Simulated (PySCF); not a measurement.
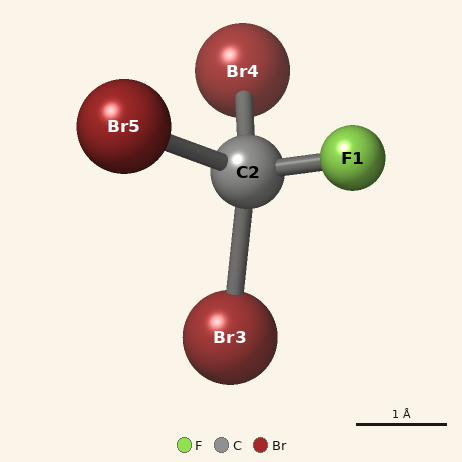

The computed structure is the end point of a PBE0-D3(BJ)/def2-SVP optimisation. No frequency run is at hand to confirm it as a minimum.

Give the bond lengths.

| bond | length (Å) | order |
| --- | --- | --- |
| F1–C2 | 1.325 | single |
| C2–Br3 | 1.935 | single |
| C2–Br4 | 1.935 | single |
| C2–Br5 | 1.935 | single |

The PBE0-D3(BJ)/def2-SVP geometry optimisation behind this (5 atoms in its input) took 31 s (wall time) on one thread (processor not recorded).
